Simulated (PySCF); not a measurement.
# B2SiNH7O: geometry relaxation

B2SiNH7O, computed with PBE0-D3(BJ)/def2-SVP geometry optimisation, gas phase (PySCF 2.14.0).

It belongs to a series of runs on one base structure; here: H on B replaced by NHSiH3.

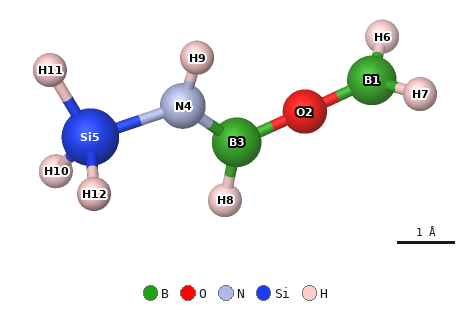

Fig. 1: The structure as given in the input (ball-and-stick view, seen at a tilt; atoms are numbered from 1 in the order of the input). Bond lengths as drawn: B–H 1.17 to 1.19 Å, B–N 1.38 Å, B–O 1.31 to 1.33 Å, H–N 0.99 Å, H–Si 1.46 to 1.48 Å and N–Si 1.77 Å.

### Summary

- outcome: converged
- total energy: −472.938348 hartree
- dipole moment: 1.57 D
- point group: C1
- hardware: 1 CPU thread, shared host
- wall time: 1.7 min
- peak memory: 0.44 GiB

### Input file
```
{"job": {"xc": "PBE0", "basis": "def2-SVP", "d3": "d3bj", "grid": 1, "shake": 0.01, "kind": "geom"}, "charge": 0, "multiplicity": 1}
B      2.887290     0.168870    -0.058100
O      1.648410    -0.172430     0.214730
B      0.389830    -0.510780     0.477290
N     -0.643220     0.225990    -0.060740
Si    -2.379050     0.017480     0.198280
H      3.406410    -0.248230    -1.016280
H      3.435680     0.965530     0.638440
H      0.204600    -1.426570     1.174790
H     -0.414210     1.008830    -0.622260
H     -2.704700    -1.403330     0.190430
H     -3.026430     0.740510    -0.886450
H     -2.764920     0.605860     1.505550
```

The first line tells a small driver script what to run in PySCF; the rest is the geometry in Å.

Command:
```bash
OMP_NUM_THREADS=1 python <driver script> task.json out
```

### Log
```
step   0  E = -472.93099025  max force = 0.037336
step   1  E = -472.93719209  max force = 0.004370
step   2  E = -472.93737516  max force = 0.001551
step   3  E = -472.93731953  max force = 0.003587
step   4  E = -472.93743273  max force = 0.001005
step   5  E = -472.93745596  max force = 0.000749
step   6  E = -472.93751011  max force = 0.000814
step   7  E = -472.93758171  max force = 0.001149
step   8  E = -472.93764263  max force = 0.001225
step   9  E = -472.93769307  max force = 0.001633
step  10  E = -472.93776205  max force = 0.001449
step  11  E = -472.93787496  max force = 0.000877
step  12  E = -472.93791567  max force = 0.000801
step  13  E = -472.93794516  max force = 0.000967
step  14  E = -472.93796755  max force = 0.000955
step  15  E = -472.93799072  max force = 0.000728
step  16  E = -472.93800919  max force = 0.000886
step  17  E = -472.93802006  max force = 0.000893
step  18  E = -472.93802658  max force = 0.000796
step  19  E = -472.93803049  max force = 0.000755
step  20  E = -472.93803346  max force = 0.001467
step  21  E = -472.93806081  max force = 0.001524
step  22  E = -472.93811151  max force = 0.000641
step  23  E = -472.93816359  max force = 0.000561
step  24  E = -472.93821234  max force = 0.000669
step  25  E = -472.93829342  max force = 0.001195
step  26  E = -472.93833382  max force = 0.002732
step  27  E = -472.93834842  max force = 0.000345
optimisation converged
```

### Trajectory as extended XYZ (Å, eV, eV/Å), 18 of the 28 frames kept, from step=0 to step=27
```
12
Properties=species:S:1:pos:R:3:forces:R:3 step=0 energy=-12869.10774
B     2.8873    0.1689   -0.0581   -0.0553   0.5387   0.3492
O     1.6484   -0.1724    0.2147    0.6402   0.0195  -0.0553
B     0.3898   -0.5108    0.4773    0.1847  -0.0606   0.0925
N    -0.6432    0.2260   -0.0607   -1.9199  -0.2679   0.1381
Si   -2.3790    0.0175    0.1983    1.0139   0.2308   0.4845
H     3.4064   -0.2482   -1.0163    0.5483  -0.5512  -0.9474
H     3.4357    0.9655    0.6384    0.2824   0.2914   0.4032
H     0.2046   -1.4266    1.1748   -0.2995  -0.9371   0.6654
H    -0.4142    1.0088   -0.6223    0.4665   0.9809  -0.7307
H    -2.7047   -1.4033    0.1904   -0.2181  -0.6029  -0.0289
H    -3.0264    0.7405   -0.8864   -0.4296   0.2997  -0.5016
H    -2.7649    0.6059    1.5055   -0.2138   0.0587   0.1310
12
Properties=species:S:1:pos:R:3:forces:R:3 step=2 energy=-12869.28148
B     2.9010    0.4059   -0.0840    0.0560  -0.0177   0.0024
O     1.6418    0.0749    0.1845    0.0299  -0.0040  -0.0067
B     0.3590   -0.2629    0.4535   -0.0095   0.0336  -0.0797
N    -0.7065    0.4961   -0.0807   -0.0251  -0.0033   0.0733
Si   -2.4101    0.2471    0.2496   -0.0627   0.0103  -0.0375
H     3.4386   -0.0490   -1.0735   -0.0320   0.0006   0.0189
H     3.4836    1.1612    0.6654    0.0012   0.0086   0.0040
H     0.1421   -1.2288    1.1504    0.0001   0.0187  -0.0101
H    -0.4576    1.3045   -0.6456    0.0202  -0.0319   0.0188
H    -2.7131   -1.2121    0.2622    0.0128  -0.0026   0.0077
H    -3.1760    0.9241   -0.8393   -0.0014  -0.0168   0.0040
H    -2.8406    0.8338    1.5553    0.0105   0.0045   0.0050
12
Properties=species:S:1:pos:R:3:forces:R:3 step=3 energy=-12869.27996
B     2.9189    0.3915   -0.0734   -0.0535   0.0139   0.0655
O     1.6471    0.0894    0.1764   -0.0470   0.1357  -0.0640
B     0.3558   -0.2282    0.4311    0.0342  -0.1844   0.0620
N    -0.7207    0.5211   -0.0864    0.0367   0.0571  -0.0212
Si   -2.4193    0.2410    0.2494    0.0344  -0.0260   0.0736
H     3.4490   -0.0735   -1.0569    0.0400  -0.0278  -0.0538
H     3.5117    1.1309    0.6854   -0.0157  -0.0141  -0.0076
H     0.1326   -1.1967    1.1175   -0.0012  -0.0604   0.0544
H    -0.4832    1.3299   -0.6504    0.0203   0.1045  -0.0653
H    -2.6788   -1.2252    0.2761   -0.0167  -0.0151   0.0013
H    -3.2134    0.8905   -0.8323   -0.0056   0.0102  -0.0292
H    -2.8373    0.8241    1.5613   -0.0259   0.0066  -0.0157
12
Properties=species:S:1:pos:R:3:forces:R:3 step=5 energy=-12869.28368
B     2.9094    0.3998   -0.0820    0.0052   0.0004   0.0358
O     1.6423    0.0873    0.1748    0.0013   0.0193  -0.0385
B     0.3581   -0.2494    0.4409    0.0079  -0.0263  -0.0110
N    -0.7133    0.5134   -0.0731   -0.0172   0.0099   0.0164
Si   -2.4167    0.2446    0.2513    0.0117  -0.0063  -0.0045
H     3.4459   -0.0535   -1.0712   -0.0169  -0.0101  -0.0040
H     3.4965    1.1398    0.6794    0.0083   0.0040  -0.0005
H     0.1434   -1.2233    1.1266    0.0023   0.0015  -0.0013
H    -0.4666    1.3235   -0.6357    0.0015   0.0042   0.0104
H    -2.6904   -1.2200    0.2819    0.0028   0.0007   0.0065
H    -3.1923    0.8935   -0.8465   -0.0028  -0.0048  -0.0041
H    -2.8540    0.8391    1.5514   -0.0040   0.0074  -0.0052
12
Properties=species:S:1:pos:R:3:forces:R:3 step=6 energy=-12869.28515
B     2.9104    0.4000   -0.0844    0.0105  -0.0156   0.0113
O     1.6386    0.1002    0.1636    0.0083  -0.0159  -0.0228
B     0.3581   -0.2485    0.4338    0.0123   0.0328  -0.0084
N    -0.7153    0.5283   -0.0561   -0.0178  -0.0277   0.0063
Si   -2.4183    0.2426    0.2556    0.0052   0.0045  -0.0361
H     3.4429   -0.0464   -1.0800   -0.0196   0.0050   0.0130
H     3.5041    1.1208    0.6897    0.0134   0.0071  -0.0008
H     0.1518   -1.2360    1.1037   -0.0006   0.0182  -0.0212
H    -0.4681    1.3442   -0.6114   -0.0145  -0.0179   0.0419
H    -2.6704   -1.2254    0.3100    0.0092   0.0076   0.0106
H    -3.1904    0.8587   -0.8642   -0.0070  -0.0071   0.0060
H    -2.8810    0.8561    1.5377    0.0006   0.0090   0.0001
12
Properties=species:S:1:pos:R:3:forces:R:3 step=8 energy=-12869.28876
B     2.9240    0.3921   -0.0954    0.0102   0.0048  -0.0130
O     1.6291    0.1638    0.1074   -0.0002  -0.0470   0.0009
B     0.3614   -0.2224    0.3904    0.0007   0.0399   0.0117
N    -0.7336    0.5880    0.0157    0.0230  -0.0630  -0.0620
Si   -2.4303    0.2295    0.2733   -0.0082   0.0100  -0.0175
H     3.4430   -0.0124   -1.1157   -0.0095   0.0137   0.0140
H     3.5487    1.0129    0.7389    0.0113   0.0027  -0.0021
H     0.1880   -1.2710    0.9696   -0.0086   0.0184  -0.0107
H    -0.5016    1.4414   -0.4876   -0.0231   0.0113   0.0601
H    -2.5796   -1.2407    0.4603    0.0048   0.0065   0.0094
H    -3.1958    0.6820   -0.9272   -0.0067  -0.0096   0.0084
H    -2.9910    0.9315    1.4681    0.0063   0.0124   0.0007
12
Properties=species:S:1:pos:R:3:forces:R:3 step=10 energy=-12869.29201
B     2.9322    0.3956   -0.1045   -0.0098   0.0364  -0.0124
O     1.6245    0.2023    0.0546    0.0062  -0.0542   0.0269
B     0.3654   -0.2159    0.3346   -0.0159   0.0197   0.0080
N    -0.7462    0.6079    0.0506    0.0221  -0.0158  -0.0745
Si   -2.4367    0.2176    0.2943   -0.0103   0.0062   0.0347
H     3.4540    0.0563   -1.1454    0.0082   0.0041  -0.0104
H     3.5654    0.9265    0.7844   -0.0094  -0.0046  -0.0005
H     0.2104   -1.3078    0.8293    0.0002  -0.0138   0.0076
H    -0.5324    1.5049   -0.3787    0.0049   0.0307   0.0279
H    -2.5283   -1.2302    0.6268   -0.0017  -0.0044   0.0002
H    -3.2065    0.5173   -0.9507    0.0008  -0.0111  -0.0034
H    -3.0394    1.0203    1.4026    0.0048   0.0069  -0.0040
12
Properties=species:S:1:pos:R:3:forces:R:3 step=11 energy=-12869.29508
B     2.9312    0.4086   -0.1079   -0.0288   0.0378  -0.0004
O     1.6242    0.1919    0.0277    0.0263  -0.0451   0.0254
B     0.3648   -0.2356    0.2912   -0.0155   0.0118  -0.0126
N    -0.7476    0.5945    0.0321   -0.0105   0.0239  -0.0118
Si   -2.4347    0.2159    0.3136   -0.0066   0.0053   0.0410
H     3.4663    0.1303   -1.1594    0.0107  -0.0034  -0.0219
H     3.5517    0.8998    0.8124   -0.0182  -0.0056   0.0020
H     0.2063   -1.3434    0.7468    0.0134  -0.0283   0.0089
H    -0.5384    1.5163   -0.3432    0.0301   0.0201  -0.0146
H    -2.5149   -1.2081    0.7378   -0.0025  -0.0079  -0.0006
H    -3.2331    0.4316   -0.9308    0.0058  -0.0056  -0.0098
H    -3.0135    1.0929    1.3778   -0.0041  -0.0032  -0.0058
12
Properties=species:S:1:pos:R:3:forces:R:3 step=13 energy=-12869.29699
B     2.9198    0.4274   -0.1151   -0.0009   0.0204   0.0033
O     1.6243    0.1543    0.0191    0.0178  -0.0496  -0.0077
B     0.3627   -0.2715    0.2721   -0.0130   0.0163  -0.0188
N    -0.7410    0.5707    0.0118   -0.0195   0.0212   0.0497
Si   -2.4288    0.2243    0.3321    0.0060  -0.0076  -0.0174
H     3.4633    0.2005   -1.1758   -0.0039   0.0001  -0.0002
H     3.5213    0.9133    0.8200    0.0020   0.0029  -0.0003
H     0.1995   -1.3843    0.7163    0.0036   0.0046   0.0003
H    -0.5164    1.4943   -0.3514    0.0070  -0.0079  -0.0140
H    -2.5203   -1.1858    0.7995    0.0024   0.0006   0.0039
H    -3.2441    0.4085   -0.9068   -0.0014   0.0004   0.0009
H    -2.9779    1.1430    1.3760    0.0000  -0.0014   0.0002
12
Properties=species:S:1:pos:R:3:forces:R:3 step=14 energy=-12869.29760
B     2.9140    0.4335   -0.1228    0.0046   0.0118   0.0054
O     1.6247    0.1366    0.0158    0.0061  -0.0433  -0.0222
B     0.3612   -0.2827    0.2700   -0.0003   0.0175  -0.0117
N    -0.7376    0.5673    0.0132    0.0001   0.0096   0.0491
Si   -2.4254    0.2269    0.3398    0.0038  -0.0081  -0.0314
H     3.4563    0.2241   -1.1880   -0.0056   0.0015   0.0072
H     3.5110    0.9209    0.8145    0.0079   0.0053  -0.0027
H     0.1948   -1.3961    0.7124   -0.0034   0.0141  -0.0022
H    -0.5058    1.4881   -0.3535   -0.0117  -0.0167  -0.0026
H    -2.5172   -1.1801    0.8171    0.0021   0.0047   0.0034
H    -3.2427    0.4028   -0.8991   -0.0039   0.0016   0.0053
H    -2.9709    1.1533    1.3784    0.0005   0.0020   0.0024
12
Properties=species:S:1:pos:R:3:forces:R:3 step=16 energy=-12869.29873
B     2.8994    0.4486   -0.1635    0.0055   0.0038   0.0147
O     1.6265    0.0927   -0.0150   -0.0171  -0.0108  -0.0456
B     0.3617   -0.3087    0.2611    0.0118   0.0079   0.0160
N    -0.7278    0.5668    0.0528    0.0409  -0.0079   0.0081
Si   -2.4174    0.2289    0.3690   -0.0043  -0.0040  -0.0121
H     3.4302    0.2982   -1.2441   -0.0011  -0.0034   0.0077
H     3.4935    0.9265    0.7808    0.0068   0.0027  -0.0044
H     0.1883   -1.4290    0.6815   -0.0099   0.0085  -0.0014
H    -0.4860    1.4870   -0.3086   -0.0306  -0.0041   0.0100
H    -2.5027   -1.1601    0.8970   -0.0054   0.0025  -0.0011
H    -3.2277    0.3535   -0.8811   -0.0014   0.0008   0.0050
H    -2.9758    1.1903    1.3679    0.0049   0.0041   0.0030
12
Properties=species:S:1:pos:R:3:forces:R:3 step=17 energy=-12869.29903
B     2.8955    0.4516   -0.1865    0.0049  -0.0073   0.0218
O     1.6260    0.0825   -0.0385   -0.0169   0.0057  -0.0459
B     0.3634   -0.3134    0.2545    0.0072   0.0022   0.0256
N    -0.7246    0.5708    0.0786    0.0323  -0.0050  -0.0125
Si   -2.4149    0.2276    0.3845   -0.0063   0.0010   0.0076
H     3.4230    0.3195   -1.2708    0.0001  -0.0017   0.0000
H     3.4913    0.9201    0.7616   -0.0004   0.0029  -0.0038
H     0.1885   -1.4380    0.6616   -0.0049  -0.0023  -0.0006
H    -0.4862    1.4951   -0.2737   -0.0166   0.0056   0.0061
H    -2.4970   -1.1517    0.9374   -0.0065  -0.0015  -0.0023
H    -3.2192    0.3247   -0.8719    0.0014  -0.0007   0.0016
H    -2.9833    1.2060    1.3611    0.0058   0.0011   0.0025
12
Properties=species:S:1:pos:R:3:forces:R:3 step=19 energy=-12869.29931
B     2.8908    0.4448   -0.2294    0.0025  -0.0046   0.0236
O     1.6206    0.0718   -0.0954   -0.0006   0.0131  -0.0388
B     0.3646   -0.3153    0.2347   -0.0048  -0.0062   0.0326
N    -0.7207    0.5798    0.1116   -0.0224   0.0015  -0.0241
Si   -2.4097    0.2297    0.4203   -0.0010   0.0086   0.0223
H     3.4244    0.3268   -1.3118    0.0017  -0.0003  -0.0094
H     3.4820    0.9028    0.7268   -0.0063  -0.0028   0.0003
H     0.1884   -1.4450    0.6265    0.0065  -0.0113  -0.0017
H    -0.4944    1.5125   -0.2255    0.0219   0.0075  -0.0054
H    -2.4891   -1.1361    1.0060    0.0011  -0.0024  -0.0008
H    -3.2162    0.2899   -0.8371    0.0020   0.0014  -0.0014
H    -2.9784    1.2330    1.3709   -0.0006  -0.0045   0.0027
12
Properties=species:S:1:pos:R:3:forces:R:3 step=21 energy=-12869.30014
B     2.8769    0.4178   -0.2999    0.0110  -0.0018   0.0198
O     1.6033    0.0415   -0.2113    0.0251   0.0033  -0.0341
B     0.3601   -0.3259    0.1862   -0.0255  -0.0087   0.0300
N    -0.7156    0.5854    0.1201   -0.0784   0.0039  -0.0038
Si   -2.3958    0.2543    0.4979    0.0146   0.0014   0.0053
H     3.4438    0.3078   -1.3657   -0.0028   0.0080  -0.0086
H     3.4371    0.8698    0.6778   -0.0020  -0.0069   0.0023
H     0.1836   -1.4558    0.5788    0.0115  -0.0016  -0.0009
H    -0.4975    1.5203   -0.2164    0.0457  -0.0050  -0.0167
H    -2.4708   -1.0971    1.1173    0.0136   0.0024   0.0034
H    -3.2480    0.2881   -0.7300   -0.0021   0.0112   0.0009
H    -2.9146    1.2885    1.4432   -0.0106  -0.0062   0.0025
12
Properties=species:S:1:pos:R:3:forces:R:3 step=22 energy=-12869.30152
B     2.8711    0.4048   -0.3138    0.0065  -0.0028   0.0176
O     1.5950    0.0303   -0.2506    0.0064  -0.0125  -0.0330
B     0.3548   -0.3308    0.1664   -0.0032   0.0060   0.0167
N    -0.7172    0.5856    0.1048   -0.0325   0.0050   0.0003
Si   -2.3904    0.2691    0.5230    0.0080  -0.0073  -0.0066
H     3.4555    0.3025   -1.3712   -0.0065   0.0100  -0.0003
H     3.4143    0.8473    0.6776    0.0060  -0.0046   0.0013
H     0.1810   -1.4588    0.5663    0.0024   0.0088   0.0040
H    -0.4921    1.5142   -0.2451    0.0142  -0.0120  -0.0062
H    -2.4539   -1.0786    1.1516    0.0036   0.0018   0.0008
H    -3.2696    0.3006   -0.6860   -0.0026   0.0093   0.0034
H    -2.8860    1.3086    1.4749   -0.0022  -0.0017   0.0020
12
Properties=species:S:1:pos:R:3:forces:R:3 step=24 energy=-12869.30426
B     2.8503    0.3561   -0.3614    0.0015   0.0052   0.0047
O     1.5725   -0.0224   -0.3625   -0.0138  -0.0135  -0.0201
B     0.3460   -0.3439    0.1328    0.0013  -0.0006   0.0013
N    -0.7200    0.5781    0.0568    0.0344  -0.0199   0.0056
Si   -2.3703    0.3180    0.5904   -0.0033  -0.0037  -0.0114
H     3.4835    0.2490   -1.3895   -0.0019   0.0097   0.0060
H     3.3430    0.8078    0.6520    0.0087  -0.0059   0.0034
H     0.1804   -1.4464    0.6015   -0.0077   0.0130   0.0108
H    -0.4923    1.4785   -0.3590   -0.0236   0.0041   0.0032
H    -2.4434   -1.0456    1.1824    0.0060   0.0027  -0.0022
H    -3.3255    0.4265   -0.5542    0.0006   0.0047   0.0004
H    -2.7619    1.3391    1.6085   -0.0021   0.0043  -0.0015
12
Properties=species:S:1:pos:R:3:forces:R:3 step=25 energy=-12869.30647
B     2.8211    0.3300   -0.4101    0.0297  -0.0064   0.0079
O     1.5497   -0.0698   -0.4614   -0.0151   0.0077  -0.0262
B     0.3411   -0.3608    0.0994   -0.0379  -0.0116   0.0034
N    -0.7147    0.5735    0.0457    0.0615  -0.0120  -0.0035
Si   -2.3461    0.3492    0.6485   -0.0150  -0.0044   0.0049
H     3.4861    0.2544   -1.4201    0.0015   0.0110   0.0022
H     3.2776    0.7641    0.6279    0.0014   0.0016   0.0004
H     0.1796   -1.4499    0.5988   -0.0082   0.0053   0.0153
H    -0.4919    1.4602   -0.4014   -0.0226   0.0082   0.0032
H    -2.4162   -1.0095    1.2511   -0.0044  -0.0013  -0.0002
H    -3.3447    0.4713   -0.4569    0.0043  -0.0007  -0.0033
H    -2.6793    1.3820    1.6761    0.0047   0.0027  -0.0042
12
Properties=species:S:1:pos:R:3:forces:R:3 step=27 energy=-12869.30796
B     2.8004    0.3097   -0.4365   -0.0067   0.0041   0.0167
O     1.5318   -0.0979   -0.5308    0.0043   0.0012  -0.0178
B     0.3364   -0.3730    0.0723   -0.0001   0.0046   0.0127
N    -0.7101    0.5702    0.0376    0.0136   0.0055  -0.0100
Si   -2.3281    0.3693    0.6842   -0.0052   0.0008   0.0115
H     3.4916    0.2658   -1.4299    0.0004  -0.0027  -0.0074
H     3.2278    0.7244    0.6221   -0.0025  -0.0054  -0.0007
H     0.1782   -1.4515    0.5947    0.0018  -0.0078   0.0033
H    -0.4961    1.4492   -0.4282   -0.0002   0.0071  -0.0027
H    -2.3967   -0.9830    1.3007   -0.0092  -0.0020   0.0012
H    -3.3511    0.4952   -0.3978    0.0001  -0.0052  -0.0043
H    -2.6218    1.4163    1.7095    0.0036  -0.0003  -0.0024
```

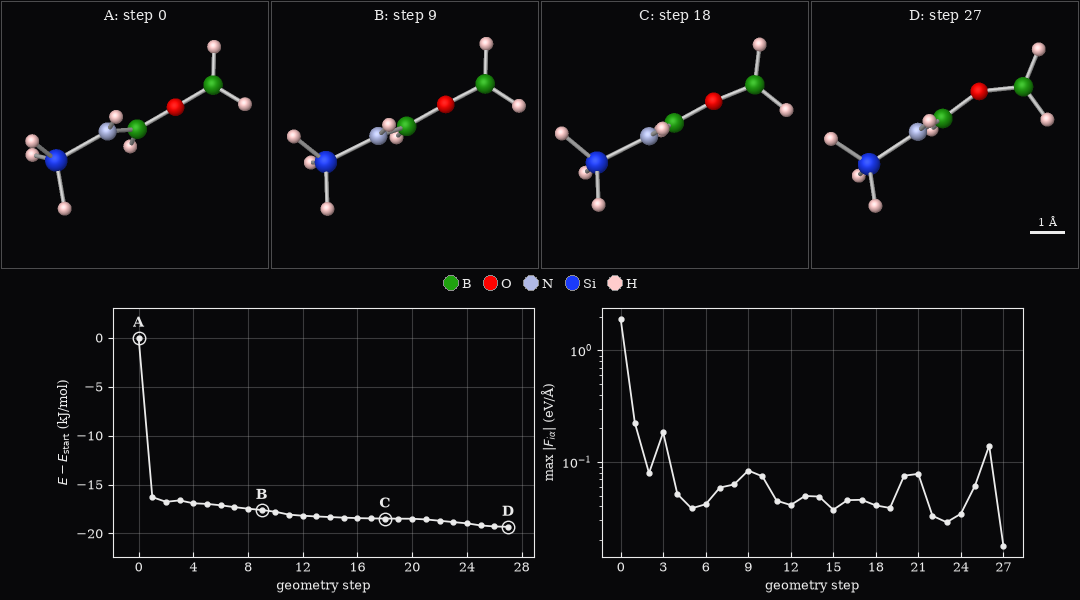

Fig. 2: Frames of the relaxation (ball-and-stick view, seen at an oblique angle) above the curves, on which the letters mark them (steps are counted from 0).

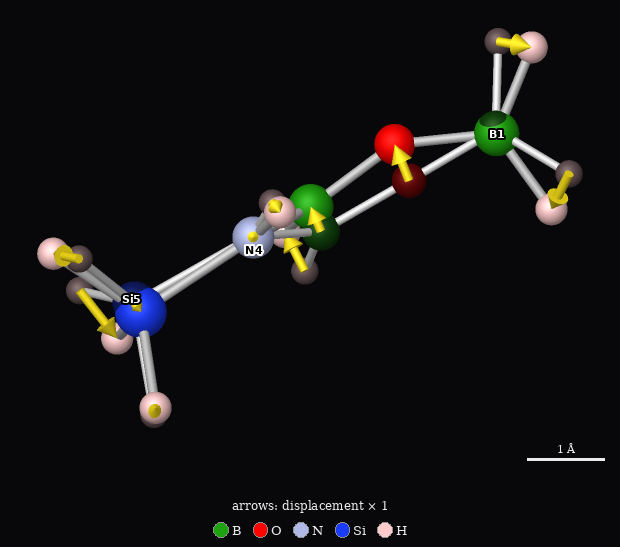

Fig. 3: Start (faint) and end (solid) with the displacements as yellow arrows, at true length (ball-and-stick view, seen at an oblique angle). The two geometries are laid on each other by the best rigid fit. H10 moves most after the best rigid fit: 0.80 Å. Largest moves by element: H 0.80 Å, O 0.51 Å, B 0.35 Å, Si 0.14 Å, N 0.10 Å. Among the contacts that change: B1–H6 1.167 → 1.211 Å, O2–B3 1.329 → 1.367 Å, B3–N4 1.378 → 1.409 Å, Si5–H10 1.458 → 1.488 Å. Among the angles that change: B1–O2–B3 179.3° → 149.4°, N4–Si5–H11 105.6° → 110.8°, Si5–N4–H9 113.8° → 117.5°. The energy falls by 19.3 kJ/mol in 27 geometry steps. Largest force component: 1.9 eV/Å at the start, 0.018 eV/Å at the end. (Atoms are counted from 1 in the order of the input.)

Hardware used: one thread of Arm Neoverse V1. The machine was shared with other jobs.
